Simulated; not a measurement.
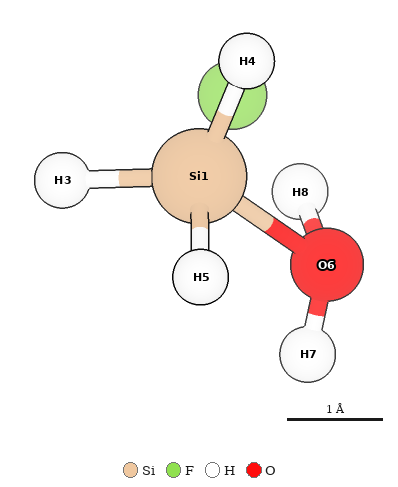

*The starting structure (ball-and-stick view, seen at a tilt; atoms are numbered from 1 in the order of the input).*

## Molecular dynamics, with input and output: SiH₅OF (part 1 of 4)

SiH₅OF, computed with RKS BLYP/6-31G*.

It belongs to a series of runs on one base structure; here: dynamics from the highest image of the converged band. Figures and captions count atoms from 1; the log counts them from 0 in places.

### Input
```yaml
crystal:
  periodic: [false, false, false]
  atoms:
    - { symbol: Si, position_ang: [-0.222624, 0.064473, -0.141761] }
    - { symbol: F, position_ang: [-0.19118, 0.662318, 1.745965] }
    - { symbol: H, position_ang: [1.029907, -0.694364, 0.165772] }
    - { symbol: H, position_ang: [-0.098822, 1.474903, -0.601698] }
    - { symbol: H, position_ang: [-0.691253, -0.665585, -1.388023] }
    - { symbol: O, position_ang: [-1.868637, -0.308136, 0.716073] }
    - { symbol: H, position_ang: [-2.121409, -1.256561, 0.714073] }
    - { symbol: H, position_ang: [-1.286981, 0.093254, 1.632897] }
basis:
  gaussian: { orbitals: "6-31G*" }
hamiltonian:
  xc: blyp
md:
  timestep: 0.5
  n_steps: 200
  ensemble: nve
  temperature: 100.0
  initial_velocities: maxwell_boltzmann
  seed: 2849
```

Command:
```bash
dft run input.yaml --threads 1 --pin off --max-ram 2048MiB --backend cpu --events-out ev --progress --plain --runs-dir out
```

### What the program printed
```
Engine: dft, aarch64-unknown-linux-gnu
Functional definition: BLYP
  parameter beta = 0.0042
  parameter a = 0.04918
  parameter b = 0.132
  parameter c = 0.2533
  parameter d = 0.349
  exchange = b88_x(beta = beta)
  correlation = lyp_c(a = a, b = b, c = c, d = d)
701 factors; their error is unknown
mean field evaluation 1: about -12716.0573 eV, gradient 5.5e1 eV
mean field evaluation 2: about -12702.8035 eV, gradient 1.0e2 eV
mean field evaluation 4: about -12720.9501 eV, gradient 7.9e0 eV
mean field evaluation 8: about -12721.0458 eV, gradient 4.6e-2 eV
mean field -12720.99537487 eV, -467.4879574263 hartree, gradient 7.6e-5 eV, S^2 0.000000; 0 other end points of the search recorded, 0 dependent functions left out
the calculation of the forces begins
reference -12720.99564816 eV, -467.4879674694 hartree; 18, 18 occupied and 41, 41 virtual orbitals, 701 factors
md step     0: t =     0.00 fs  T =   100.0 K  F+E_penalty+E_count = -12720.99537487 eV  E_kin = 0.077556 eV  conserved = -12720.91781887 eV  (23 SCF iters)
these checks for a lower state are left out or cut short: starts, cluster_reference, orbital_swaps, neighbouring_geometries, increment
701 factors; their error is unknown
mean field evaluation 16: about -12721.0403 eV, gradient 5.8e-1 eV
mean field -12720.99199833 eV, -467.4878333406 hartree, gradient 1.4e-5 eV, S^2 0.000000; 0 other end points of the search recorded, 0 dependent functions left out
the calculation of the forces begins
reference -12720.99227170 eV, -467.4878433866 hartree; 18, 18 occupied and 41, 41 virtual orbitals, 701 factors
md step     1: t =     0.50 fs  T =    95.8 K  F+E_penalty+E_count = -12720.99199833 eV  E_kin = 0.074277 eV  conserved = -12720.91772108 eV  (27 SCF iters)
[... from here on the SCF iterations and repeated set-up lines of each step are left out, up to the last step ...]
md step     2: t =     1.00 fs  T =    84.7 K  F+E_penalty+E_count = -12720.98322064 eV  E_kin = 0.065688 eV  conserved = -12720.91753264 eV  (27 SCF iters)
md step     3: t =     1.50 fs  T =    70.4 K  F+E_penalty+E_count = -12720.97190732 eV  E_kin = 0.054579 eV  conserved = -12720.91732802 eV  (27 SCF iters)
md step     4: t =     2.00 fs  T =    56.8 K  F+E_penalty+E_count = -12720.96123753 eV  E_kin = 0.044068 eV  conserved = -12720.91716903 eV  (27 SCF iters)
md step     5: t =     2.50 fs  T =    47.2 K  F+E_penalty+E_count = -12720.95370934 eV  E_kin = 0.036615 eV  conserved = -12720.91709395 eV  (21 SCF iters)
md step     6: t =     3.00 fs  T =    43.1 K  F+E_penalty+E_count = -12720.95050993 eV  E_kin = 0.033394 eV  conserved = -12720.91711570 eV  (22 SCF iters)
md step     7: t =     3.50 fs  T =    43.9 K  F+E_penalty+E_count = -12720.95130130 eV  E_kin = 0.034079 eV  conserved = -12720.91722198 eV  (27 SCF iters)
md step     8: t =     4.00 fs  T =    47.8 K  F+E_penalty+E_count = -12720.95442665 eV  E_kin = 0.037051 eV  conserved = -12720.91737522 eV  (27 SCF iters)
md step     9: t =     4.50 fs  T =    51.6 K  F+E_penalty+E_count = -12720.95752893 eV  E_kin = 0.040014 eV  conserved = -12720.91751526 eV  (27 SCF iters)
md step    10: t =     5.00 fs  T =    52.8 K  F+E_penalty+E_count = -12720.95850630 eV  E_kin = 0.040931 eV  conserved = -12720.91757532 eV  (27 SCF iters)
md step    11: t =     5.50 fs  T =    50.3 K  F+E_penalty+E_count = -12720.95653929 eV  E_kin = 0.039026 eV  conserved = -12720.91751338 eV  (27 SCF iters)
md step    12: t =     6.00 fs  T =    45.6 K  F+E_penalty+E_count = -12720.95269073 eV  E_kin = 0.035340 eV  conserved = -12720.91735027 eV  (27 SCF iters)
md step    13: t =     6.50 fs  T =    41.7 K  F+E_penalty+E_count = -12720.94952984 eV  E_kin = 0.032350 eV  conserved = -12720.91717968 eV  (27 SCF iters)
md step    14: t =     7.00 fs  T =    42.0 K  F+E_penalty+E_count = -12720.94968233 eV  E_kin = 0.032563 eV  conserved = -12720.91711931 eV  (27 SCF iters)
md step    15: t =     7.50 fs  T =    47.5 K  F+E_penalty+E_count = -12720.95406637 eV  E_kin = 0.036842 eV  conserved = -12720.91722428 eV  (26 SCF iters)
md step    16: t =     8.00 fs  T =    56.3 K  F+E_penalty+E_count = -12720.96107988 eV  E_kin = 0.043641 eV  conserved = -12720.91743934 eV  (28 SCF iters)
md step    17: t =     8.50 fs  T =    64.2 K  F+E_penalty+E_count = -12720.96742313 eV  E_kin = 0.049783 eV  conserved = -12720.91763974 eV  (25 SCF iters)
md step    18: t =     9.00 fs  T =    67.4 K  F+E_penalty+E_count = -12720.96997051 eV  E_kin = 0.052251 eV  conserved = -12720.91771944 eV  (27 SCF iters)
md step    19: t =     9.50 fs  T =    64.2 K  F+E_penalty+E_count = -12720.96740317 eV  E_kin = 0.049755 eV  conserved = -12720.91764812 eV  (27 SCF iters)
md step    20: t =    10.00 fs  T =    55.8 K  F+E_penalty+E_count = -12720.96072823 eV  E_kin = 0.043261 eV  conserved = -12720.91746718 eV  (27 SCF iters)
md step    21: t =    10.50 fs  T =    45.7 K  F+E_penalty+E_count = -12720.95269200 eV  E_kin = 0.035440 eV  conserved = -12720.91725184 eV  (27 SCF iters)
md step    22: t =    11.00 fs  T =    38.1 K  F+E_penalty+E_count = -12720.94662768 eV  E_kin = 0.029552 eV  conserved = -12720.91707557 eV  (27 SCF iters)
md step    23: t =    11.50 fs  T =    36.5 K  F+E_penalty+E_count = -12720.94529197 eV  E_kin = 0.028302 eV  conserved = -12720.91699034 eV  (27 SCF iters)
md step    24: t =    12.00 fs  T =    42.6 K  F+E_penalty+E_count = -12720.95002336 eV  E_kin = 0.033004 eV  conserved = -12720.91701942 eV  (27 SCF iters)
md step    25: t =    12.50 fs  T =    55.7 K  F+E_penalty+E_count = -12720.96035747 eV  E_kin = 0.043200 eV  conserved = -12720.91715706 eV  (27 SCF iters)
md step    26: t =    13.00 fs  T =    73.2 K  F+E_penalty+E_count = -12720.97413113 eV  E_kin = 0.056765 eV  conserved = -12720.91736661 eV  (27 SCF iters)
md step    27: t =    13.50 fs  T =    90.9 K  F+E_penalty+E_count = -12720.98807933 eV  E_kin = 0.070495 eV  conserved = -12720.91758427 eV  (27 SCF iters)
md step    28: t =    14.00 fs  T =   104.6 K  F+E_penalty+E_count = -12720.99885994 eV  E_kin = 0.081129 eV  conserved = -12720.91773046 eV  (28 SCF iters)
md step    29: t =    14.50 fs  T =   111.6 K  F+E_penalty+E_count = -12721.00429588 eV  E_kin = 0.086558 eV  conserved = -12720.91773812 eV  (27 SCF iters)
md step    30: t =    15.00 fs  T =   111.9 K  F+E_penalty+E_count = -12721.00437749 eV  E_kin = 0.086783 eV  conserved = -12720.91759428 eV  (27 SCF iters)
md step    31: t =    15.50 fs  T =   108.4 K  F+E_penalty+E_count = -12721.00140127 eV  E_kin = 0.084032 eV  conserved = -12720.91736905 eV  (27 SCF iters)
md step    32: t =    16.00 fs  T =   105.3 K  F+E_penalty+E_count = -12720.99885798 eV  E_kin = 0.081667 eV  conserved = -12720.91719056 eV  (27 SCF iters)
md step    33: t =    16.50 fs  T =   106.1 K  F+E_penalty+E_count = -12720.99948241 eV  E_kin = 0.082318 eV  conserved = -12720.91716459 eV  (27 SCF iters)
md step    34: t =    17.00 fs  T =   111.4 K  F+E_penalty+E_count = -12721.00368848 eV  E_kin = 0.086396 eV  conserved = -12720.91729259 eV  (27 SCF iters)
md step    35: t =    17.50 fs  T =   118.7 K  F+E_penalty+E_count = -12721.00954072 eV  E_kin = 0.092066 eV  conserved = -12720.91747513 eV  (26 SCF iters)
md step    36: t =    18.00 fs  T =   124.6 K  F+E_penalty+E_count = -12721.01422816 eV  E_kin = 0.096636 eV  conserved = -12720.91759253 eV  (24 SCF iters)
md step    37: t =    18.50 fs  T =   126.7 K  F+E_penalty+E_count = -12721.01588365 eV  E_kin = 0.098301 eV  conserved = -12720.91758266 eV  (26 SCF iters)
md step    38: t =    19.00 fs  T =   125.2 K  F+E_penalty+E_count = -12721.01457554 eV  E_kin = 0.097115 eV  conserved = -12720.91746063 eV  (26 SCF iters)
md step    39: t =    19.50 fs  T =   122.3 K  F+E_penalty+E_count = -12721.01213300 eV  E_kin = 0.094845 eV  conserved = -12720.91728847 eV  (26 SCF iters)
md step    40: t =    20.00 fs  T =   121.3 K  F+E_penalty+E_count = -12721.01121586 eV  E_kin = 0.094080 eV  conserved = -12720.91713569 eV  (26 SCF iters)
md step    41: t =    20.50 fs  T =   125.3 K  F+E_penalty+E_count = -12721.01422368 eV  E_kin = 0.097169 eV  conserved = -12720.91705470 eV  (26 SCF iters)
md step    42: t =    21.00 fs  T =   135.9 K  F+E_penalty+E_count = -12721.02244538 eV  E_kin = 0.105373 eV  conserved = -12720.91707246 eV  (26 SCF iters)
md step    43: t =    21.50 fs  T =   152.7 K  F+E_penalty+E_count = -12721.03561202 eV  E_kin = 0.118423 eV  conserved = -12720.91718944 eV  (27 SCF iters)
md step    44: t =    22.00 fs  T =   173.4 K  F+E_penalty+E_count = -12721.05188935 eV  E_kin = 0.134510 eV  conserved = -12720.91737935 eV  (27 SCF iters)
md step    45: t =    22.50 fs  T =   194.3 K  F+E_penalty+E_count = -12721.06831714 eV  E_kin = 0.150729 eV  conserved = -12720.91758843 eV  (27 SCF iters)
md step    46: t =    23.00 fs  T =   211.4 K  F+E_penalty+E_count = -12721.08168218 eV  E_kin = 0.163940 eV  conserved = -12720.91774230 eV  (27 SCF iters)
md step    47: t =    23.50 fs  T =   221.7 K  F+E_penalty+E_count = -12721.08969538 eV  E_kin = 0.171928 eV  conserved = -12720.91776723 eV  (27 SCF iters)
md step    48: t =    24.00 fs  T =   225.0 K  F+E_penalty+E_count = -12721.09210584 eV  E_kin = 0.174474 eV  conserved = -12720.91763140 eV  (27 SCF iters)
md step    49: t =    24.50 fs  T =   224.0 K  F+E_penalty+E_count = -12721.09113012 eV  E_kin = 0.173747 eV  conserved = -12720.91738326 eV  (27 SCF iters)
md step    50: t =    25.00 fs  T =   223.7 K  F+E_penalty+E_count = -12721.09065204 eV  E_kin = 0.173505 eV  conserved = -12720.91714728 eV  (27 SCF iters)
md step    51: t =    25.50 fs  T =   228.6 K  F+E_penalty+E_count = -12721.09431909 eV  E_kin = 0.177268 eV  conserved = -12720.91705136 eV  (27 SCF iters)
md step    52: t =    26.00 fs  T =   240.5 K  F+E_penalty+E_count = -12721.10362485 eV  E_kin = 0.186490 eV  conserved = -12720.91713504 eV  (27 SCF iters)
md step    53: t =    26.50 fs  T =   257.9 K  F+E_penalty+E_count = -12721.11731961 eV  E_kin = 0.199997 eV  conserved = -12720.91732241 eV  (26 SCF iters)
md step    54: t =    27.00 fs  T =   277.3 K  F+E_penalty+E_count = -12721.13252562 eV  E_kin = 0.215036 eV  conserved = -12720.91749010 eV  (26 SCF iters)
md step    55: t =    27.50 fs  T =   295.3 K  F+E_penalty+E_count = -12721.14659856 eV  E_kin = 0.229044 eV  conserved = -12720.91755468 eV  (23 SCF iters)
md step    56: t =    28.00 fs  T =   310.6 K  F+E_penalty+E_count = -12721.15843225 eV  E_kin = 0.240922 eV  conserved = -12720.91750979 eV  (27 SCF iters)
md step    57: t =    28.50 fs  T =   323.9 K  F+E_penalty+E_count = -12721.16862099 eV  E_kin = 0.251218 eV  conserved = -12720.91740340 eV  (27 SCF iters)
md step    58: t =    29.00 fs  T =   337.1 K  F+E_penalty+E_count = -12721.17876245 eV  E_kin = 0.261465 eV  conserved = -12720.91729731 eV  (27 SCF iters)
md step    59: t =    29.50 fs  T =   352.3 K  F+E_penalty+E_count = -12721.19049906 eV  E_kin = 0.273260 eV  conserved = -12720.91723950 eV  (26 SCF iters)
md step    60: t =    30.00 fs  T =   370.7 K  F+E_penalty+E_count = -12721.20474266 eV  E_kin = 0.287488 eV  conserved = -12720.91725445 eV  (27 SCF iters)
md step    61: t =    30.50 fs  T =   391.9 K  F+E_penalty+E_count = -12721.22126380 eV  E_kin = 0.303921 eV  conserved = -12720.91734283 eV  (27 SCF iters)
md step    62: t =    31.00 fs  T =   414.1 K  F+E_penalty+E_count = -12721.23867088 eV  E_kin = 0.321188 eV  conserved = -12720.91748335 eV  (27 SCF iters)
md step    63: t =    31.50 fs  T =   434.7 K  F+E_penalty+E_count = -12721.25476138 eV  E_kin = 0.337129 eV  conserved = -12720.91763278 eV  (26 SCF iters)
md step    64: t =    32.00 fs  T =   450.6 K  F+E_penalty+E_count = -12721.26722651 eV  E_kin = 0.349496 eV  conserved = -12720.91773086 eV  (26 SCF iters)
md step    65: t =    32.50 fs  T =   460.2 K  F+E_penalty+E_count = -12721.27461432 eV  E_kin = 0.356899 eV  conserved = -12720.91771546 eV  (26 SCF iters)
md step    66: t =    33.00 fs  T =   463.8 K  F+E_penalty+E_count = -12721.27727097 eV  E_kin = 0.359713 eV  conserved = -12720.91755781 eV  (26 SCF iters)
md step    67: t =    33.50 fs  T =   464.7 K  F+E_penalty+E_count = -12721.27772752 eV  E_kin = 0.360427 eV  conserved = -12720.91730040 eV  (27 SCF iters)
md step    68: t =    34.00 fs  T =   468.0 K  F+E_penalty+E_count = -12721.27998608 eV  E_kin = 0.362924 eV  conserved = -12720.91706257 eV  (26 SCF iters)
md step    69: t =    34.50 fs  T =   478.0 K  F+E_penalty+E_count = -12721.28768553 eV  E_kin = 0.370705 eV  conserved = -12720.91698024 eV  (26 SCF iters)
md step    70: t =    35.00 fs  T =   496.4 K  F+E_penalty+E_count = -12721.30207473 eV  E_kin = 0.384966 eV  conserved = -12720.91710826 eV  (28 SCF iters)
md step    71: t =    35.50 fs  T =   520.7 K  F+E_penalty+E_count = -12721.32120584 eV  E_kin = 0.403831 eV  conserved = -12720.91737519 eV  (27 SCF iters)
md step    72: t =    36.00 fs  T =   545.9 K  F+E_penalty+E_count = -12721.34099949 eV  E_kin = 0.423363 eV  conserved = -12720.91763687 eV  (27 SCF iters)
md step    73: t =    36.50 fs  T =   566.9 K  F+E_penalty+E_count = -12721.35740716 eV  E_kin = 0.439631 eV  conserved = -12720.91777635 eV  (24 SCF iters)
md step    74: t =    37.00 fs  T =   580.8 K  F+E_penalty+E_count = -12721.36821433 eV  E_kin = 0.450453 eV  conserved = -12720.91776112 eV  (28 SCF iters)
md step    75: t =    37.50 fs  T =   587.9 K  F+E_penalty+E_count = -12721.37359939 eV  E_kin = 0.455967 eV  conserved = -12720.91763234 eV  (28 SCF iters)
md step    76: t =    38.00 fs  T =   590.7 K  F+E_penalty+E_count = -12721.37554997 eV  E_kin = 0.458087 eV  conserved = -12720.91746256 eV  (27 SCF iters)
md step    77: t =    38.50 fs  T =   592.4 K  F+E_penalty+E_count = -12721.37675297 eV  E_kin = 0.459435 eV  conserved = -12720.91731757 eV  (28 SCF iters)
md step    78: t =    39.00 fs  T =   596.1 K  F+E_penalty+E_count = -12721.37953137 eV  E_kin = 0.462289 eV  conserved = -12720.91724216 eV  (27 SCF iters)
md step    79: t =    39.50 fs  T =   603.2 K  F+E_penalty+E_count = -12721.38511120 eV  E_kin = 0.467856 eV  conserved = -12720.91725508 eV  (27 SCF iters)
md step    80: t =    40.00 fs  T =   613.7 K  F+E_penalty+E_count = -12721.39330876 eV  E_kin = 0.475960 eV  conserved = -12720.91734910 eV  (27 SCF iters)
md step    81: t =    40.50 fs  T =   625.6 K  F+E_penalty+E_count = -12721.40264864 eV  E_kin = 0.485157 eV  conserved = -12720.91749132 eV  (27 SCF iters)
md step    82: t =    41.00 fs  T =   636.0 K  F+E_penalty+E_count = -12721.41091418 eV  E_kin = 0.493291 eV  conserved = -12720.91762354 eV  (27 SCF iters)
md step    83: t =    41.50 fs  T =   642.7 K  F+E_penalty+E_count = -12721.41608905 eV  E_kin = 0.498416 eV  conserved = -12720.91767326 eV  (27 SCF iters)
md step    84: t =    42.00 fs  T =   644.5 K  F+E_penalty+E_count = -12721.41747324 eV  E_kin = 0.499885 eV  conserved = -12720.91758792 eV  (25 SCF iters)
md step    85: t =    42.50 fs  T =   643.5 K  F+E_penalty+E_count = -12721.41645672 eV  E_kin = 0.499079 eV  conserved = -12720.91737784 eV  (25 SCF iters)
md step    86: t =    43.00 fs  T =   643.6 K  F+E_penalty+E_count = -12721.41629158 eV  E_kin = 0.499149 eV  conserved = -12720.91714218 eV  (25 SCF iters)
md step    87: t =    43.50 fs  T =   649.2 K  F+E_penalty+E_count = -12721.42055256 eV  E_kin = 0.503526 eV  conserved = -12720.91702630 eV  (24 SCF iters)
md step    88: t =    44.00 fs  T =   662.5 K  F+E_penalty+E_count = -12721.43095613 eV  E_kin = 0.513834 eV  conserved = -12720.91712235 eV  (26 SCF iters)
md step    89: t =    44.50 fs  T =   681.6 K  F+E_penalty+E_count = -12721.44601302 eV  E_kin = 0.528622 eV  conserved = -12720.91739079 eV  (28 SCF iters)
md step    90: t =    45.00 fs  T =   701.3 K  F+E_penalty+E_count = -12721.46161645 eV  E_kin = 0.543929 eV  conserved = -12720.91768792 eV  (27 SCF iters)
md step    91: t =    45.50 fs  T =   716.0 K  F+E_penalty+E_count = -12721.47318574 eV  E_kin = 0.555318 eV  conserved = -12720.91786805 eV  (24 SCF iters)
md step    92: t =    46.00 fs  T =   722.1 K  F+E_penalty+E_count = -12721.47788501 eV  E_kin = 0.560019 eV  conserved = -12720.91786596 eV  (27 SCF iters)
md step    93: t =    46.50 fs  T =   719.4 K  F+E_penalty+E_count = -12721.47567292 eV  E_kin = 0.557965 eV  conserved = -12720.91770753 eV  (28 SCF iters)
md step    94: t =    47.00 fs  T =   711.1 K  F+E_penalty+E_count = -12721.46896513 eV  E_kin = 0.551494 eV  conserved = -12720.91747092 eV  (27 SCF iters)
md step    95: t =    47.50 fs  T =   701.7 K  F+E_penalty+E_count = -12721.46144909 eV  E_kin = 0.544207 eV  conserved = -12720.91724241 eV  (27 SCF iters)
md step    96: t =    48.00 fs  T =   695.8 K  F+E_penalty+E_count = -12721.45672030 eV  E_kin = 0.539630 eV  conserved = -12720.91709026 eV  (28 SCF iters)
md step    97: t =    48.50 fs  T =   696.4 K  F+E_penalty+E_count = -12721.45718004 eV  E_kin = 0.540126 eV  conserved = -12720.91705360 eV  (27 SCF iters)
md step    98: t =    49.00 fs  T =   704.3 K  F+E_penalty+E_count = -12721.46339712 eV  E_kin = 0.546258 eV  conserved = -12720.91713881 eV  (25 SCF iters)
md step    99: t =    49.50 fs  T =   717.8 K  F+E_penalty+E_count = -12721.47400944 eV  E_kin = 0.556692 eV  conserved = -12720.91731740 eV  (27 SCF iters)
md step   100: t =    50.00 fs  T =   733.2 K  F+E_penalty+E_count = -12721.48619920 eV  E_kin = 0.568673 eV  conserved = -12720.91752597 eV  (27 SCF iters)
md step   101: t =    50.50 fs  T =   746.6 K  F+E_penalty+E_count = -12721.49671647 eV  E_kin = 0.579039 eV  conserved = -12720.91767761 eV  (26 SCF iters)
md step   102: t =    51.00 fs  T =   755.0 K  F+E_penalty+E_count = -12721.50324380 eV  E_kin = 0.585551 eV  conserved = -12720.91769313 eV  (27 SCF iters)
md step   103: t =    51.50 fs  T =   758.2 K  F+E_penalty+E_count = -12721.50558866 eV  E_kin = 0.588037 eV  conserved = -12720.91755123 eV  (27 SCF iters)
md step   104: t =    52.00 fs  T =   759.0 K  F+E_penalty+E_count = -12721.50594920 eV  E_kin = 0.588623 eV  conserved = -12720.91732610 eV  (28 SCF iters)
md step   105: t =    52.50 fs  T =   761.5 K  F+E_penalty+E_count = -12721.50774230 eV  E_kin = 0.590579 eV  conserved = -12720.91716337 eV  (28 SCF iters)
md step   106: t =    53.00 fs  T =   768.8 K  F+E_penalty+E_count = -12721.51341307 eV  E_kin = 0.596230 eV  conserved = -12720.91718300 eV  (27 SCF iters)
```

Time and hardware: the BLYP/6-31G* dynamics run behind this (8 atoms in its input) took 4.9 min of wall time on one thread of Arm Neoverse V1, with a peak memory of 0.098 GiB. The host was shared with other jobs. The program was a development build.
